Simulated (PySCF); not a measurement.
## Electronic structure of C2H9BO4Si (SMILES CO[SiH](C)OB(O)O) in real space

The calculation's input:

```
{"job": {"kind": "nmr", "xc": "PBE0", "basis": "pcSseg-1"}, "charge": 0, "multiplicity": 1}
Si    -0.315492     0.038542     0.375027
C     -0.184945    -1.655768    -0.379183
O      0.997230     0.978651    -0.032296
B      2.333712     0.748326     0.095600
O      2.774163    -0.437375     0.609885
O      3.241087     1.692156    -0.287990
O     -1.597019     0.891466    -0.246073
C     -2.936125     0.516923    -0.119373
H     -0.438266    -0.027426     1.862690
H     -1.039034    -2.292184    -0.099359
H      0.739447    -2.141334    -0.031396
H     -0.149645    -1.585584    -1.477677
H      3.734747    -0.470881     0.650288
H      2.798070     2.475857    -0.628093
H     -3.566220     1.274730    -0.610176
H     -3.254769     0.449552     0.938114
H     -3.148886    -0.456965    -0.599482
```

Launched as:

```sh
OMP_NUM_THREADS=1 python cluster_run.py task.json out
```

Geometry: PBE0-D3(BJ)/def2-SVP.

Computed with PBE0/pcSseg-1, SCF density, gas phase, non-relativistic (PySCF).

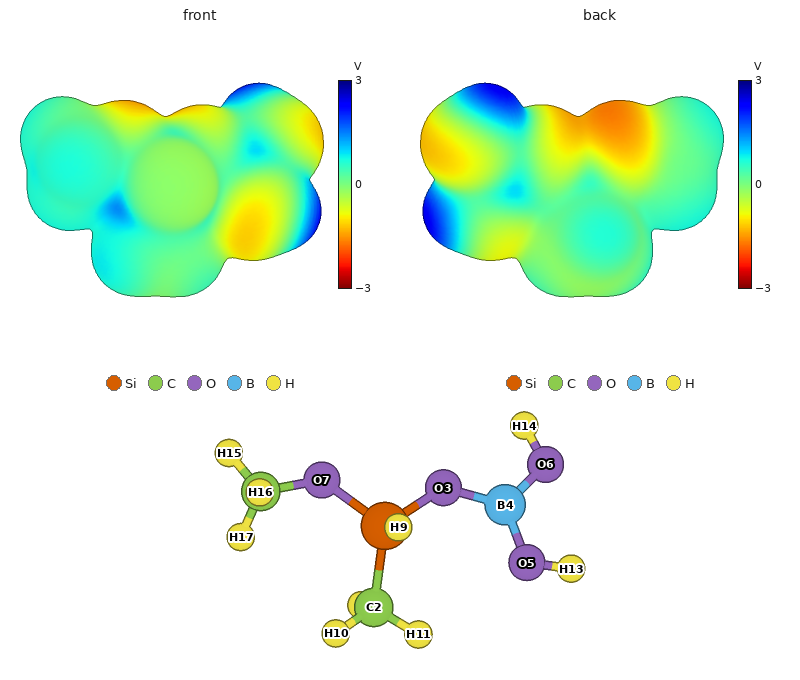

Figure 1. The molecular electrostatic potential painted on the density surface at 0.002 e/bohr³, seen from the front and from behind; the colour scale runs from red (negative) to blue (positive). The bare structure is drawn below in the same view.

Describe the electrostatic potential map.

Answer. The most negative region (about −1.6 V, or −37 kcal/mol for a unit charge) lies over O7, the most positive (about +2.3 V, or +53 kcal/mol for a unit charge) over H13 and H14. O7 is a likely acceptor of a hydrogen bond.

How polar is the molecule by this calculation?

Answer. Its dipole moment is 0.91 D.

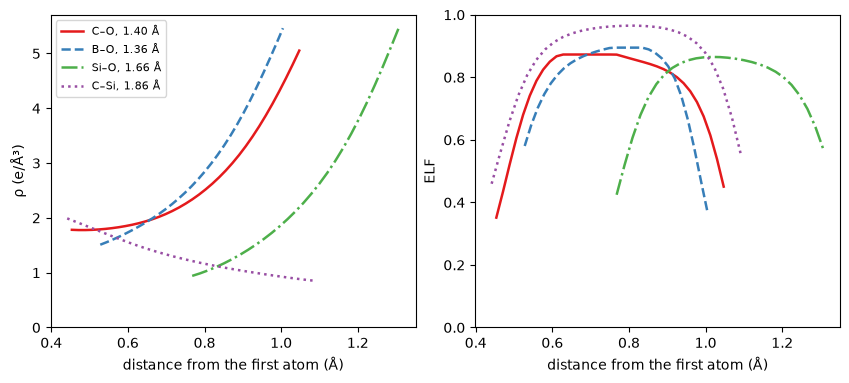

Figure 2. Total electron density and ELF along straight lines between neighbouring atoms. The curves leave out the atomic cores.

What can be read from the curves?

Answer. C–O (1.40 Å): the density is about 2.1 e/Å³ at the midpoint, with its minimum of 1.8 e/Å³ about 0.5 Å from C; the ELF peaks at about 0.85 between the atoms; a polar covalent bond.
B–O (1.36 Å): ρ is about 2.1 e/Å³ halfway; the ELF peaks at about 0.90 between the atoms (a polar covalent bond).
Si–O (1.66 Å): the density is about 1.1 e/Å³ at the midpoint; the ELF peaks at about 0.85 between the atoms; a shared but strongly polarised pair.
C–Si (1.86 Å): ρ at the midpoint is about 1 e/Å³; the ELF peaks at about 0.95 between the atoms, as expected for a covalent bond.

Timing: the PBE0/pcSseg-1 NMR shielding run behind this (17 atoms in its input) took 38 s of wall time on one thread of Arm Neoverse V1, with a peak memory of 0.89 GiB. The host was shared, so the time is rough.
